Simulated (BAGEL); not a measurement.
# BHClO (SMILES O[B]Cl) at UHF/3-21G (density fitting with qzvpp-jkfit)

Aim: the energy change on altering one bond length of BHClO at UHF/3-21G (density fitting with qzvpp-jkfit), from 2 runs. 

The results are computed with BAGEL 1.2.2.

2 further runs of the same task are left out: 1 that didn't finish, 1 set aside as unsound or not needed. Runs told in other sessions of the task aren't counted.

### 1 The molecule

BHClO: 4 atoms, total charge 0, spin state doublet. SMILES: `O[B]Cl`. Geometry: relaxed at PBE0-D4/def2-TZVP.

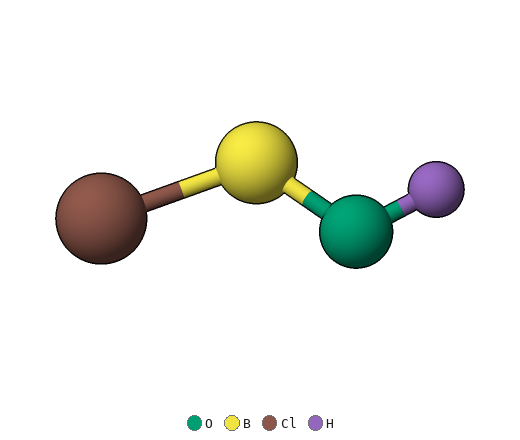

Viewed from a chosen angle; oxygen teal, boron yellow, chlorine brown, hydrogen purple.

### 2 The energy at UHF/3-21G (density fitting with qzvpp-jkfit)

Input file job.json:

```json
{ "bagel" : [

{
  "title" : "molecule",
  "basis" : "3-21g",
  "df_basis" : "qzvpp-jkfit",
  "angstrom" : true,
  "geometry" : [
    { "atom" : "O", "xyz" : [    0.545600,    0.191100,   -0.589300 ] },
    { "atom" : "B", "xyz" : [   -0.429900,    0.065600,    0.312600 ] },
    { "atom" : "Cl", "xyz" : [   -0.557200,   -1.323200,    1.352900 ] },
    { "atom" : "H", "xyz" : [    0.497000,    1.006200,   -1.096500 ] }
  ]
},
{ "title" : "uhf", "nopen" : 1 },
{ "title" : "print", "file" : "orbitals.molden", "orbitals" : true }

]}
```

Run with:

```bash
$ BAGEL_NUM_THREADS=1 BAGEL job.json > job.out
```

Standard output:

```text
* using 1 threads per process

  ===============================================================
  ===============================================================

  *** Geometry ***

  { "atom" : "O", "xyz" : [      1.031035,      0.361127,     -1.113616 ] },
  { "atom" : "B", "xyz" : [     -0.812393,      0.123966,      0.590728 ] },
  { "atom" : "Cl", "xyz" : [     -1.052955,     -2.500486,      2.556610 ] },
  { "atom" : "H", "xyz" : [      0.939194,      1.901442,     -2.072085 ] },

  Number of auxiliary basis functions:      298

  Since a DF basis is specified, we compute 2- and 3-index integrals:
    o Being stored without compression. Storage requirement is 0.003 GB

  Number of basis functions:       33
  Number of electrons      :       31

    * METHOD: MOLECULE                             0.05

  *** Open-shell HF ***

  === Nuclear Repulsion ===
    76.6997254512

      * DIIS with orbital gradients will be used.

  === UHF iteration (3-21g) ===
      0       -556.78150001          0.06447928           0.01
      1       -556.85936262          0.04083128           0.01
      2       -556.88072651          0.02600364           0.01
      3       -556.89199356          0.00186905           0.01
      4       -556.89276634          0.00074408           0.01
      5       -556.89290934          0.00019691           0.01
      6       -556.89293701          0.00005528           0.01
      7       -556.89294230          0.00002374           0.02
      8       -556.89294369          0.00000933           0.02
      9       -556.89294401          0.00000409           0.02
     10       -556.89294406          0.00000126           0.02
     11       -556.89294408          0.00000074           0.01
     12       -556.89294408          0.00000047           0.01
     13       -556.89294408          0.00000018           0.02
     14       -556.89294408          0.00000007           0.01
     15       -556.89294408          0.00000002           0.01
     16       -556.89294408          0.00000001           0.01
    * SCF iteration converged.

    * S^2 (UHF) is 0.7542

    * Permanent dipole moment:
           (   -0.001888,    -1.157141,     0.779452) a.u.

    * METHOD: UHF                                  0.32

    * METHOD: PRINT                                0.00

  ===============================================================
```

Wall time 0.5 s (1 thread of Arm Neoverse V1, shared host).

### 3 The distorted shape at the same level

Input file calc.json:

```json
{ "bagel" : [

{
  "title" : "molecule",
  "basis" : "3-21g",
  "df_basis" : "qzvpp-jkfit",
  "angstrom" : true,
  "geometry" : [
    { "atom" : "O", "xyz" : [    0.564697,    0.399447,   -0.745365 ] },
    { "atom" : "B", "xyz" : [   -0.410803,    0.273947,    0.156535 ] },
    { "atom" : "Cl", "xyz" : [   -0.557200,   -1.323200,    1.352900 ] },
    { "atom" : "H", "xyz" : [    0.516097,    1.214547,   -1.252565 ] }
  ]
},
{ "title" : "uhf", "nopen" : 1 },
{ "title" : "print", "file" : "orbitals.molden", "orbitals" : true }

]}
```

Run with:

```bash
$ BAGEL_NUM_THREADS=1 BAGEL calc.json > calc.out
```

Standard output:

```text
* using 1 threads per process

  ===============================================================
  ===============================================================

  *** Geometry ***

  { "atom" : "O", "xyz" : [      1.067123,      0.754845,     -1.408536 ] },
  { "atom" : "B", "xyz" : [     -0.776305,      0.517685,      0.295808 ] },
  { "atom" : "Cl", "xyz" : [     -1.052955,     -2.500486,      2.556610 ] },
  { "atom" : "H", "xyz" : [      0.975282,      2.295161,     -2.367005 ] },

  Number of auxiliary basis functions:      298

  Since a DF basis is specified, we compute 2- and 3-index integrals:
    o Being stored without compression. Storage requirement is 0.003 GB

  Number of basis functions:       33
  Number of electrons      :       31

    * METHOD: MOLECULE                             0.06

  *** Open-shell HF ***

  === Nuclear Repulsion ===
    70.9881118117

      * DIIS with orbital gradients will be used.

  === UHF iteration (3-21g) ===
      0       -556.76202648          0.06538857           0.02
      1       -556.84742565          0.04223299           0.02
      2       -556.87154905          0.02730468           0.01
      3       -556.88422086          0.00213554           0.02
      4       -556.88530642          0.00108267           0.02
      5       -556.88561271          0.00032285           0.02
      6       -556.88567120          0.00009741           0.02
      7       -556.88568341          0.00004442           0.01
      8       -556.88568704          0.00002857           0.02
      9       -556.88568866          0.00001583           0.01
     10       -556.88568890          0.00000652           0.02
     11       -556.88568891          0.00000242           0.02
     12       -556.88568891          0.00000107           0.01
     13       -556.88568891          0.00000061           0.02
     14       -556.88568891          0.00000032           0.02
     15       -556.88568891          0.00000022           0.02
     16       -556.88568891          0.00000015           0.02
     17       -556.88568891          0.00000006           0.02
     18       -556.88568891          0.00000002           0.01
     19       -556.88568891          0.00000001           0.02
    * SCF iteration converged.

    * S^2 (UHF) is 0.7569

    * Permanent dipole moment:
           (   -0.066921,    -1.563613,     1.107203) a.u.

    * METHOD: UHF                                  0.36

    * METHOD: PRINT                                0.00

  ===============================================================
```

It took 0.54 s on 1 thread of Arm Neoverse V1, shared host.

### 4 Summary of results

Level: UHF/3-21G (density fitting with qzvpp-jkfit).

| quantity | value |
| --- | --- |
| first shape: total energy | -556.89294 Eh |
| first shape: dipole moment | 3.55 D |
| first shape: ⟨S²⟩ | 0.754 |
| distorted shape: total energy | -556.88569 Eh |
| distorted shape: dipole moment | 4.87 D |
| distorted shape: ⟨S²⟩ | 0.757 |
| energy change with the B2–Cl3 bond stretched from 1.740 to 2.001 Å | 0.197 eV |

In words: With the B2–Cl3 bond stretched from 1.740 to 2.001 Å the energy rises by 0.20 eV (19.0 kJ/mol). The first shape isn't relaxed at this level, so the change isn't measured from a minimum.
